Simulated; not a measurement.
**La2AgSb4Au: levels at named points**

Aim: the gap, band edges and levels at named points of La2AgSb4Au.

Method: DFT PBEsol, scalar-relativistic, plane waves, PAW.

That is the level of the relaxation; later steps name their own.

## 1. Starting point

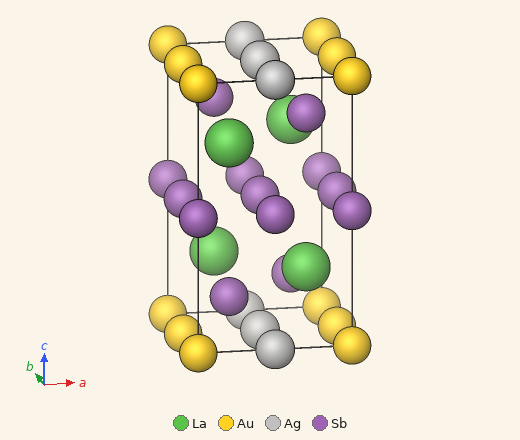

The starting structure, seen slightly off an axis (lanthanum green, gold amber, silver light grey, antimony purple). Atoms on the faces are drawn again on the opposite ones.

Structure file:

```cif
data_structure
_symmetry_space_group_name_H-M 'Pccm'
_symmetry_Int_Tables_number 49
_cell_length_a 6.1817
_cell_length_b 10.9856
_cell_length_c 6.1817
_cell_angle_alpha 90.000
_cell_angle_beta 90.000
_cell_angle_gamma 90.000
_cell_volume 419.80
loop_
_atom_site_label
_atom_site_type_symbol
_atom_site_symmetry_multiplicity
_atom_site_Wyckoff_symbol
_atom_site_fract_x
_atom_site_fract_y
_atom_site_fract_z
_atom_site_occupancy
La1 La 4 q 0.75000 0.26299 0.50000 1
Au1 Au 2 e 0.00000 0.00000 0.75000 1
Ag1 Ag 2 f 0.50000 0.00000 0.25000 1
Sb1 Sb 4 q 0.75000 0.83331 0.50000 1
Sb2 Sb 2 g 0.00000 0.50000 0.75000 1
Sb3 Sb 2 h 0.50000 0.50000 0.25000 1
```

## 2. Probe: one point at the start

input.yaml reads:

```yaml
crystal:
  lattice:
    - [4.37115277, -4.37115277, 0.0]
    - [4.37115277, 4.37115277, 0.0]
    - [0.0, 0.0, 10.98562054]
  atoms:
    - { symbol: La, position: [0.75, 0.25, 0.262993] }
    - { symbol: La, position: [0.25, 0.75, 0.262993] }
    - { symbol: La, position: [0.25, 0.25, 0.737007] }
    - { symbol: La, position: [0.75, 0.75, 0.737007] }
    - { symbol: Au, position: [0.0, 0.0, 0.0] }
    - { symbol: Ag, position: [0.5, 0.5, 0.0] }
    - { symbol: Au, position: [0.0, 0.5, 0.0] }
    - { symbol: Ag, position: [0.5, 0.0, 0.0] }
    - { symbol: Sb, position: [0.75, 0.25, 0.83331236] }
    - { symbol: Sb, position: [0.25, 0.75, 0.83331236] }
    - { symbol: Sb, position: [0.25, 0.25, 0.16668764] }
    - { symbol: Sb, position: [0.75, 0.75, 0.16668764] }
    - { symbol: Sb, position: [0.0, 0.0, 0.5] }
    - { symbol: Sb, position: [0.5, 0.5, 0.5] }
    - { symbol: Sb, position: [0.0, 0.5, 0.5] }
    - { symbol: Sb, position: [0.5, 0.0, 0.5] }
basis:
  ecutwfc: 420
kpoints:
  mp_grid: { grid: [4, 4, 2] }
hamiltonian:
  xc: pbesol
scf:
  occupations: { method: gaussian, width: 0.1 }
output:
  forces: true
  stress: true
  eigenvalues: true
```

Run with:

```sh
> dft run input.yaml --threads 4 --pin off --max-ram 10240MiB --backend cpu --events-out ev --progress --plain --runs-dir out
```

Standard output, cut to the lines that bear on the results:

```text
Warning: RAYON_NUM_THREADS=4 ignored (pool sized by the plan → 4); use --threads N
[...]
Pseudopotentials: kind: paw
Pseudopotential: La, paw, valence charge 11, recommended cutoff 420 eV (normal), La.paw
Pseudopotential: Au, paw, valence charge 19, recommended cutoff 420 eV (normal), Au.paw
Pseudopotential: Ag, paw, valence charge 19, recommended cutoff 420 eV (normal), Ag.paw
Pseudopotential: Sb, paw, valence charge 15, recommended cutoff 420 eV (normal), Sb.paw
Functional definition: PBEsol
[...]
Crystal: 16 atoms, lattice volume = 419.804 Å³
Basis set: ecut = 420 eV, 8265 PW (Γ), exchange–correlation on 90×90×150 points (8 copies of the dense FFT grid, shifted against one another)
Bands: 144, of which v1, the nominal top of the filled ones, is band 120 counted from 1 (119 counted from 0)
Symmetry: 8 space group operations
Space group: Pccm (ITA 49), of the structure as read, at distance tolerance 7.5e-5 Å
k-points: 18 of 32
[...]
SCF iter   1: F=—  HF=-116980.989319 eV  |F-HF|=—  |Δ(HF+E_count)|=         —  Δρ=4.96e-3  dr2=8.82e-2  ethr=1.77e-3  ⟨swp⟩=6.8  Hψ=9682  notcnv=0
[...]
SCF iter   8: F=-116980.972750 eV  HF=-116980.972750 eV  |F-HF|=4.95e-9  |Δ(HF+E_count)|=   4.35e-9  Δρ=2.26e-6  dr2=2.55e-8  ethr=4.17e-11  ⟨swp⟩=12.9  Hψ=13847  notcnv=0
[...]
SCF converged after 8 iterations
Free energy (F): -116980.972750 eV
[...]
E sigma→0 (E₀):  -116980.964612 eV
Entropy (-TS):   -0.016276 eV (-1.017 meV/atom)
Fermi energy:    12.494402 eV
[...]
--- Forces (eV/Å), atoms counted from 1 ---
  atom   1  La     0.08226467    -0.08226467    -0.38705906
  atom   2  La    -0.08226467     0.08226467    -0.38705906
  atom   3  La    -0.08226467     0.08226467     0.38705906
  atom   4  La     0.08226467    -0.08226467     0.38705906
  atom   5  Au     0.00000000    -0.00000000     0.00000000
  atom   6  Ag     0.00000000     0.00000000     0.00000000
  atom   7  Au     0.00000000    -0.00000000     0.00000000
  atom   8  Ag     0.00000000     0.00000000    -0.00000000
[...]
--- Stress (GPa, compression-positive) ---
       -1.431758       0.044356       0.000000
        0.044356      -1.431758       0.000000
        0.000000       0.000000      -2.820392
  P = ⅓ Tr σ = -1.8946 GPa (-18.946 kbar)
--- Band table (eV; the first three rows and the last of 18) ---
[...]
```

Run time: 15 s. Hardware: 4 threads of Intel Xeon Platinum 8488C (Sapphire Rapids), shared host; peak memory 2.1 GiB.

From the probe: pressure -1.9 GPa, largest force 0.40 eV/Å, gap on this mesh none (metal). By this gap the next run takes a mesh of 6×6×4.

## 3. The relaxation

Edit input.yaml of step 2 so:

```diff
@@ -25,3 +25,3 @@
 kpoints:
-  mp_grid: { grid: [4, 4, 2] }
+  mp_grid: { grid: [6, 6, 4] }
 hamiltonian:
@@ -34 +34,10 @@
   eigenvalues: true
+  write_density: true
+  write_potential: true
+  elf: true
+  volumetric_format: npy
+relax:
+  adjacent_minimum: "off"
+  f_tol: 0.005
+  max_steps: 80
+  cell: { stress_tol: 0.05 }
```

Run with:

```sh
> dft run input.yaml --threads 4 --pin off --max-ram 10240MiB --backend cpu --events-out ev --progress --plain --runs-dir out
```

Standard output:

```text
Warning: RAYON_NUM_THREADS=4 ignored (pool sized by the plan → 4); use --threads N
Engine: dft, x86_64-unknown-linux-gnu
[... 6 set-up lines as earlier in the session ...]
  exchange = pbesol_x
  correlation = pbesol_c
Crystal: 16 atoms, lattice volume = 419.804 Å³
Basis set: ecut = 420 eV, 8265 PW (Γ), exchange–correlation on 90×90×150 points (8 copies of the dense FFT grid, shifted against one another)
Bands: 144, of which v1, the nominal top of the filled ones, is band 120 counted from 1 (119 counted from 0)
[... 2 set-up lines as earlier in the session ...]
k-points: 48 of 144
Non-local potential: La, projectors of the file, l = 0: 3, l = 1: 2, l = 2: 2, l = 3: 3
Non-local potential: Au, projectors of the file, l = 0: 3, l = 1: 2, l = 2: 2, l = 3: 1
Non-local potential: Ag, projectors of the file, l = 0: 3, l = 1: 2, l = 2: 2, l = 3: 1
Non-local potential: Sb, projectors of the file, l = 0: 2, l = 1: 2, l = 2: 2, l = 3: 2
PAW form: soft (Blöchl's): semilocal exchange-correlation on the pseudo side does not see the compensation charge
PAW frozen core: La, regenerated for the run's functional, and the local potential with it (the file was generated under x = pbe(κ = 0.804, μ = 0.2195149727645171), c = pbe(β = 0.06672455060314922))
PAW frozen core: Au, regenerated for the run's functional, and the local potential with it (the file was generated under x = pbe(κ = 0.804, μ = 0.2195149727645171), c = pbe(β = 0.06672455060314922))
PAW frozen core: Ag, regenerated for the run's functional, and the local potential with it (the file was generated under x = pbe(κ = 0.804, μ = 0.2195149727645171), c = pbe(β = 0.06672455060314922))
PAW frozen core: Sb, regenerated for the run's functional, and the local potential with it (the file was generated under x = pbe(κ = 0.804, μ = 0.2195149727645171), c = pbe(β = 0.06672455060314922))
PAW one-centre angular grid: La, 590 points (default); XC on 64 Gauss nodes
PAW one-centre angular grid: Au, 590 points (default); XC on 64 Gauss nodes
PAW one-centre angular grid: Ag, 590 points (default); XC on 64 Gauss nodes
PAW one-centre angular grid: Sb, 590 points (default); XC on 64 Gauss nodes
Initial density: superposition of atomic densities (neutral atoms: chi_scale 0, normalization atom), corrected by the library's trained network
Initial wavefunctions: pseudopotential atomic-orbital guess
Functional: x = pbesol(κ = 0.804, μ = 0.12345679012345678), c = pbesol(β = 0.046)
SCF iter   1: F=—  HF=-116980.987047 eV  |F-HF|=—  |Δ(HF+E_count)|=         —  Δρ=5.24e-3  dr2=1.44e-1  ethr=1.77e-3  ⟨swp⟩=6.6  Hψ=26004  notcnv=0
preconditioner: auto → Kerker (q_TF=auto, 2.486 Å⁻¹)  [metal: Δε(μ)=0.018 eV  Ē_g=8.540 eV  σ=0.100 eV  W_gap=0.10  n_scr=108 (ndim 8)  ℏωp=19.9 eV  f_vac=0.000  D(μ)=2.84/eV (n_scr^D=6)]
SCF iter   2: F=—  HF=-116980.967938 eV  |F-HF|=—  |Δ(HF+E_count)|=   1.91e-2  Δρ=2.26e-3  dr2=2.78e-2  ethr=5.99e-5  ⟨swp⟩=2.0  Hψ=13631  notcnv=0
SCF iter   3: F=—  HF=-116980.965213 eV  |F-HF|=—  |Δ(HF+E_count)|=   2.73e-3  Δρ=9.25e-4  dr2=6.62e-3  ethr=1.16e-5  ⟨swp⟩=2.0  Hψ=6679  notcnv=0
SCF iter   4: F=—  HF=-116980.964828 eV  |F-HF|=—  |Δ(HF+E_count)|=   3.85e-4  Δρ=2.36e-4  dr2=4.74e-4  ethr=2.76e-6  ⟨swp⟩=2.0  Hψ=8372  notcnv=0
SCF iter   5: F=—  HF=-116980.964789 eV  |F-HF|=—  |Δ(HF+E_count)|=   3.91e-5  Δρ=8.63e-5  dr2=1.09e-4  ethr=1.98e-7  ⟨swp⟩=2.0  Hψ=9238  notcnv=0
SCF iter   6: F=—  HF=-116980.964801 eV  |F-HF|=—  |Δ(HF+E_count)|=   1.27e-5  Δρ=2.56e-5  dr2=1.13e-5  ethr=4.55e-8  ⟨swp⟩=2.0  Hψ=10738  notcnv=0
SCF iter   7: F=—  HF=-116980.964515 eV  |F-HF|=—  |Δ(HF+E_count)|=   2.86e-4  Δρ=1.11e-5  dr2=2.94e-6  ethr=4.72e-9  ⟨swp⟩=2.0  Hψ=9002  notcnv=0  defer=257
SCF iter   8: F=—  HF=-116980.964515 eV  |F-HF|=—  |Δ(HF+E_count)|=   2.87e-7  Δρ=4.28e-6  dr2=4.42e-7  ethr=1.22e-9  ⟨swp⟩=2.0  Hψ=7722  notcnv=0  defer=264
SCF iter   9: F=-116980.964515 eV  HF=-116980.964515 eV  |F-HF|=5.64e-8  |Δ(HF+E_count)|=   5.36e-8  Δρ=1.87e-6  dr2=6.80e-8  ethr=4.17e-11  ⟨swp⟩=16.1  Hψ=59352  notcnv=0
SCF 1 converged in 9 iterations: F = -116980.964515 eV  dr2 = 6.80e-8
relax step   1: F+E_penalty+E_count = -116980.96451504 eV  Δ(F+E_penalty+E_count) = +0.000e0 eV  max|allowed force component| = 3.101e-1 eV/Å  Δτ_max = 0.0000 Å  P = -1.813 GPa  Ω = 419.804 Å³  (9 SCF iters, dr2 threshold 1.00e-7 eV, accepted)
[... 17 lines left out ...]
relax step   2: F+E_penalty+E_count = -116981.09061425 eV  Δ(F+E_penalty+E_count) = -1.261e-1 eV  max|allowed force component| = 1.482e-1 eV/Å  Δτ_max = 0.0812 Å  P = +2.045 GPa  Ω = 396.501 Å³  energy of the carried Pulay correction = +4.384e-3 eV  (9 SCF iters, dr2 threshold 1.60e-6 eV, accepted)
[... 14 lines left out ...]
relax step   3: F+E_penalty+E_count = -116981.16491084 eV  Δ(F+E_penalty+E_count) = -7.430e-2 eV  max|allowed force component| = 4.482e-2 eV/Å  Δτ_max = 0.0200 Å  P = -0.094 GPa  Ω = 406.731 Å³  energy of the carried Pulay correction = +2.429e-3 eV  (8 SCF iters, dr2 threshold 1.60e-6 eV, accepted)
[... 12 lines left out ...]
relax step   4: F+E_penalty+E_count = -116981.16647230 eV  Δ(F+E_penalty+E_count) = -1.561e-3 eV  max|allowed force component| = 9.421e-3 eV/Å  Δτ_max = 0.0080 Å  P = +0.011 GPa  Ω = 406.381 Å³  energy of the carried Pulay correction = +2.495e-3 eV  (7 SCF iters, dr2 threshold 1.26e-7 eV, accepted)
[... 12 lines left out ...]
relax step   5: F+E_penalty+E_count = -116981.16654047 eV  Δ(F+E_penalty+E_count) = -6.817e-5 eV  max|allowed force component| = 1.849e-3 eV/Å  Δτ_max = 0.0017 Å  P = +0.005 GPa  Ω = 406.375 Å³  energy of the carried Pulay correction = +2.496e-3 eV  (7 SCF iters, dr2 threshold 5.55e-9 eV, accepted)
[... 12 lines left out ...]
relax step   6: F+E_penalty+E_count = -116981.16392041 eV  Δ(F+E_penalty+E_count) = +2.620e-3 eV  max|allowed force component| = 2.100e-3 eV/Å  Δτ_max = 0.0000 Å  P = +0.006 GPa  Ω = 406.375 Å³  stress off target by 8.06e-3 GPa  SCF on the basis re-selected at this cell (its energy is not comparable with the rows above)  (6 SCF iters)
basis re-selected at this cell: Δ(F+E_penalty+E_count) = +2.620e-3 eV, ΔP = +0.002 GPa vs the last step (what re-selecting the basis moved, of the pressure what is left beyond the Pulay correction that the steps carried, after the strain that the cell walked since its last selection, with what the two solves' SCF thresholds leave and, on support functions, any second-order correction that the steps lacked; it is no measure of the basis error at this ecutwfc). The dense FFT grid was sized anew with the basis: this SCF ran on 45×45×72 points, the steps before it on 45×45×75, so part of this shift can come from that change (see relax.cell in the input reference). This SCF's stress stands 8.06e-3 GPa from its target on what of the cell is left free (relax.cell.stress_tol is 5.00e-2 GPa) and its largest allowed force component is 2.10e-3 eV/Å (relax.f_tol is 5.00e-3 eV/Å): within both
SCF converged after 6 iterations
Free energy (F): -116981.163920 eV
Harris-Foulkes:  -116981.163920 eV  (|F-HF|=1.16e-10)
Internal energy: -116981.138043 eV  (E = F + TS)
E sigma→0 (E₀):  -116981.150982 eV
Entropy (-TS):   -0.025877 eV (-1.617 meV/atom)
Fermi energy:    13.074024 eV
--- Per-component energies (eV) ---
  E_band       = -2356.555953
  E_kinetic    = 4705.247157
  E_local      = -27814.518851  (includes V_loc(G=0)·N_el)
  E_nonlocal   = 3627.913323
  E_hartree    = 12648.092919
  E_xc         = -2482.535921
  E_vxc        = -2391.935202  (∫ρ·V_xc dr)
  E_paw        = -84122.708536  (= ΣΔE_a)
  E_vpaw       = -5779.452756  (= ΣTr[D̂ρ^β])
  E_aug_tail   = 0.003329  (compensation charges beyond the density's cutoff)
  E_ewald      = -23547.228793
  E_core_change = 4.597330  (= ΣΔE_core)
  E_smearing   = -0.025877  (= −TS)
  E_closure    = -0.000000  (closes the sum)
  Σ components = -116981.163920   (vs F -116981.163920, Δ=0.00e0)
--- Forces (eV/Å), atoms counted from 1 ---
  atom   1  La     0.00085857    -0.00085857    -0.00179084
  atom   2  La    -0.00085857     0.00085857    -0.00179084
  atom   3  La    -0.00085857     0.00085857     0.00179084
  atom   4  La     0.00085857    -0.00085857     0.00179084
  atom   5  Au     0.00000000     0.00000000     0.00000000
  atom   6  Ag     0.00000000    -0.00000000     0.00000000
  atom   7  Au     0.00000000     0.00000000     0.00000000
  atom   8  Ag     0.00000000    -0.00000000     0.00000000
  atom   9  Sb     0.00008718    -0.00008718    -0.00209973
  atom  10  Sb    -0.00008718     0.00008718    -0.00209973
  atom  11  Sb    -0.00008718     0.00008718     0.00209973
  atom  12  Sb     0.00008718    -0.00008718     0.00209973
  atom  13  Sb     0.00000000     0.00000000     0.00000000
  atom  14  Sb     0.00000000     0.00000000    -0.00000000
  atom  15  Sb     0.00000000     0.00000000     0.00000000
  atom  16  Sb     0.00000000     0.00000000     0.00000000
  max |Σ_I F_I| component: 1.95e-18 eV/Å
--- Stress (GPa, compression-positive) ---
        0.005650       0.000204       0.000000
        0.000204       0.005650       0.000000
        0.000000       0.000000       0.008062
  P = ⅓ Tr σ = 0.0065 GPa (0.065 kbar)
--- Band table (eV; the first three rows and the last of 48) ---
  k-point 0: bands = ["-92.6188", "-92.6177", "-79.0434", "-79.0415", "-44.0552", "-44.0512", "-44.0138", "-44.0021", "-43.9983", "-43.9666", "-42.5792", "-42.5762", "-42.5527", "-42.5248", "-42.5218", "-42.5165", "-19.3185", "-19.3175", "-19.2981", "-19.2981", "-15.7299", "-15.6550", "-15.6338", "-15.6329", "-15.5986", "-15.5982", "-15.5527", "-15.5031", "-15.5029", "-15.4983", "-15.4981", "-15.4806", "-15.4768", "-15.4510", "-15.4508", "-15.4464", "-15.4463", "-15.4051", "-15.4048", "-15.3886", "-15.3878", "-15.3869", "-15.3869", "-15.3850", "-15.3842", "-15.3828", "-15.3825", "-15.3824", "-15.3776", "-15.3769", "-15.3760", "-15.3759", "-15.3540", "-15.3533", "-15.3491", "-15.3490", "-15.3411", "-15.3396", "-15.3343", "-15.3343", "-3.2753", "-3.2574", "-3.2573", "-3.2319", "-3.2318", "-3.1561", "-3.0939", "-3.0938", "-3.0243", "-3.0238", "-3.0207", "-3.0200", "1.8405", "2.9782", "3.4235", "3.5916", "3.5920", "4.3692", "4.3787", "6.9880", "7.0452", "7.2483", "7.3975", "7.4285", "7.5873", "7.6579", "7.6583", "7.9010", "7.9046", "8.2252", "8.2563", "8.5913", "8.6446", "8.6515", "8.6548", "8.7191", "8.8026", "8.9414", "9.0482", "9.1835", "9.5231", "9.5567", "9.9913", "10.0617", "10.0693", "10.1670", "10.6749", "10.6792", "10.7139", "10.7177", "11.0887", "11.1725", "11.4460", "11.4504", "11.6246", "11.6285", "11.8201", "12.4139", "13.2553", "13.5278", "13.5449", "14.4696", "14.7778", "14.8366", "14.9271", "15.0370", "15.0402", "15.1094", "15.1096", "15.2062", "15.2092", "15.2096", "15.2101", "15.2292", "15.2970", "15.3371", "15.3399", "15.3440", "15.3571", "15.3608", "15.3623", "15.4109", "15.4146", "15.4513"]
[... 3 lines left out ...]
--- Relaxed structure (5 steps of the walk, 5 accepted, 1 SCFs on fresh bases) ---
  F+E_penalty+E_count = -116981.16392041 eV   max|allowed force component| = 2.100e-3 eV/Å   (the final SCF, on the basis selected at the relaxed cell)
  cell:  # Å, volume = 406.3749 Å³
    - [4.388977575233423, -4.388977575233423, 0.0]
    - [4.392170979579405, 4.392170979579405, 0.0]
    - [0.0, 0.0, 10.540332561464549]
  atoms:
    - { symbol: La, position: [0.7528335040193329, 0.24999999999999994, 0.2553159017943609] }
    - { symbol: La, position: [0.24716649598066703, 0.7499999999999999, 0.2553159017943609] }
    - { symbol: La, position: [0.2471664959806671, 0.24999999999999997, 0.7446840982056392] }
    - { symbol: La, position: [0.7528335040193331, 0.75, 0.7446840982056392] }
    - { symbol: Au, position: [1.2401787692328884e-20, -1.085156423078791e-20, -1.0486115045312199e-20] }
    - { symbol: Ag, position: [0.5000000000000001, 0.5, -1.0486115045312208e-20] }
    - { symbol: Au, position: [0.0, 0.5, -1.048611504531222e-20] }
    - { symbol: Ag, position: [0.5, 0.0, -1.0486115045312217e-20] }
    - { symbol: Sb, position: [0.749719539752038, 0.2500000000000001, 0.828727670795761] }
    - { symbol: Sb, position: [0.25028046024796213, 0.7499999999999999, 0.828727670795761] }
    - { symbol: Sb, position: [0.25028046024796213, 0.25, 0.17127232920423904] }
    - { symbol: Sb, position: [0.7497195397520381, 0.75, 0.17127232920423904] }
    - { symbol: Sb, position: [1.2401787692328985e-20, -1.085156423078771e-20, 0.5] }
    - { symbol: Sb, position: [0.5000000000000001, 0.5, 0.5] }
    - { symbol: Sb, position: [0.0, 0.5, 0.5] }
    - { symbol: Sb, position: [0.5, 0.0, 0.5] }
```

Run time: 5.1 min. Hardware: 4 threads of Intel Xeon Platinum 8488C (Sapphire Rapids), shared host; peak memory 2.9 GiB.

Step by step:

| step | energy from step 1 (eV/cell) | largest force component (eV/Å) | pressure (GPa) | volume (Å³) |
| --- | --- | --- | --- | --- |
| 1 | 0.0000 | 0.3101 | -1.81 | 419.80 |
| 2 | -0.1261 | 0.1482 | 2.04 | 396.50 |
| 3 | -0.2004 | 0.0448 | -0.09 | 406.73 |
| 4 | -0.2020 | 0.0094 | 0.01 | 406.38 |
| 5 | -0.2020 | 0.0018 | 0.00 | 406.37 |
| 6 | -0.1994 | 0.0021 | 0.01 | 406.37 |

Step 1 is the start. Step 6 repeats the geometry before it on a plane-wave basis chosen anew for that cell, so its energy need not be comparable with the rows above.

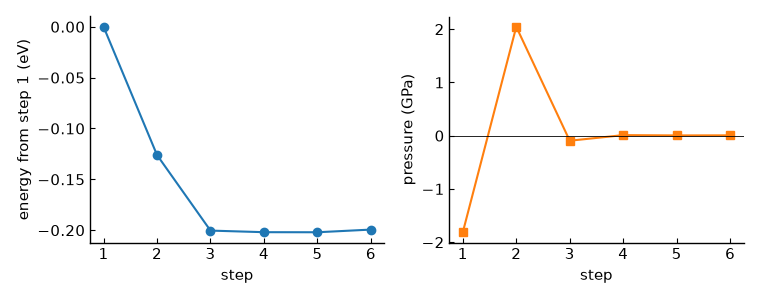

Energy and pressure along the relaxation.

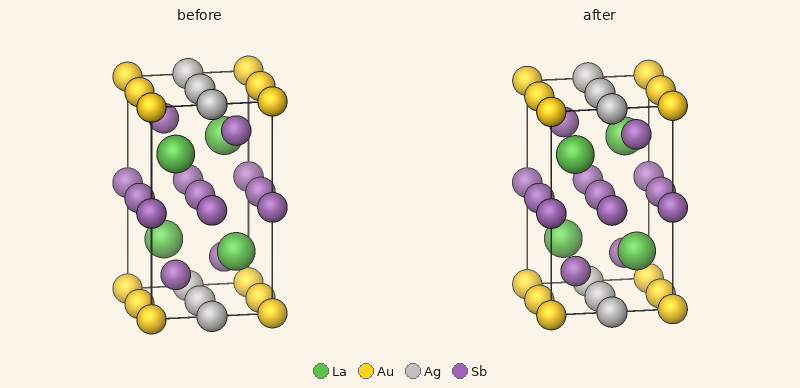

The structure before (left) and after (right) the relaxation, drawn at the same scale.

|  | before | after | change |
| --- | --- | --- | --- |
| a (Å) | 6.182 | 6.207 | +0.4 % |
| b (Å) | 6.182 | 6.211 | +0.5 % |
| c (Å) | 10.986 | 10.540 | -4.1 % |
| volume (Å³/atom) | 26.24 | 25.40 | -3.2 % |
| shortest distance (Å) | 2.851 | 2.841 | -0.4 % |
| space group (0.01 Å) | Pccm | Pccm | same |

Forces and stress were held to the start's 8 operations: a distortion of lower symmetry was not tested.

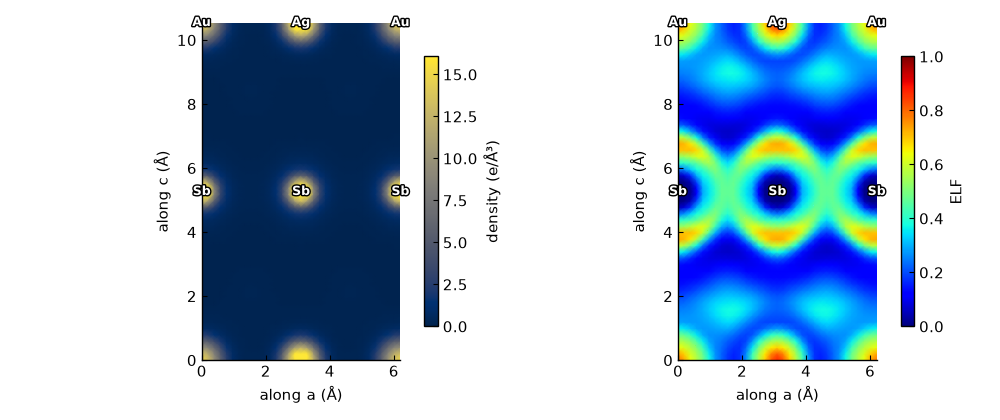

Density (left) and ELF (right) in a lattice plane of the grid's cell (edges 6.21 and 10.54 Å, at 0.000 of the third edge), which holds Au and Ag and Sb. Only atoms in the plane are labelled; the density scale stops at 16.07 e/Å³. Both are smooth fields of the valence electrons: close to the nuclei they are not physical.

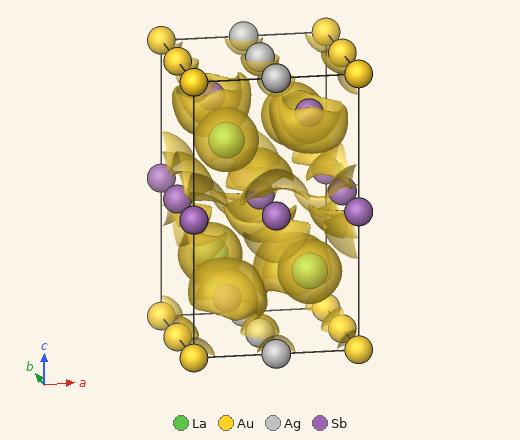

Surface of ELF = 0.48, drawn in one cell.

Outside the cores ELF peaks at 0.73 beside Sb, off the lines to its neighbours, 1.5 Å from Sb; 0.54 on the Sb–La line, 1.4 Å from Sb.

[end of part 1 of 2]
